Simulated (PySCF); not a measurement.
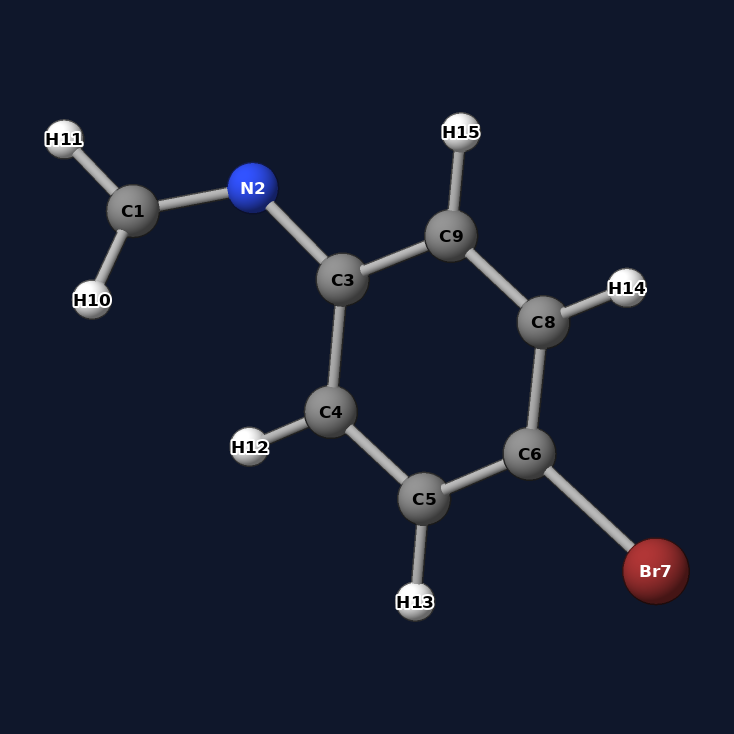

The questions are on IAO charges. Computed geometry: PBE0-D3(BJ)/def2-SVP optimisation. No frequency run is at hand to confirm it as a minimum. Method: PBE0/pcSseg-1 in chloroform (IEF-PCM) (PySCF 2.14.0).

Give the IAO charges atom by atom.

```json
{"atom": "C1", "value (e)": "−0.10"}
{"atom": "N2", "value (e)": "−0.26"}
{"atom": "C3", "value (e)": "0.09"}
{"atom": "C4", "value (e)": "−0.17"}
{"atom": "C5", "value (e)": "−0.15"}
{"atom": "C6", "value (e)": "−0.08"}
{"atom": "Br7", "value (e)": "0.00"}
{"atom": "C8", "value (e)": "−0.16"}
{"atom": "C9", "value (e)": "−0.15"}
{"atom": "H10", "value (e)": "0.13"}
{"atom": "H11", "value (e)": "0.17"}
{"atom": "H12", "value (e)": "0.17"}
{"atom": "H13", "value (e)": "0.17"}
{"atom": "H14", "value (e)": "0.17"}
{"atom": "H15", "value (e)": "0.17"}
```

The PBE0/pcSseg-1 NMR shielding run behind this (15 atoms in its input) took 28 s (wall time) on one thread of Intel Xeon 6975P-C, with a peak memory of 1 GiB. The host was shared, so the time is rough.
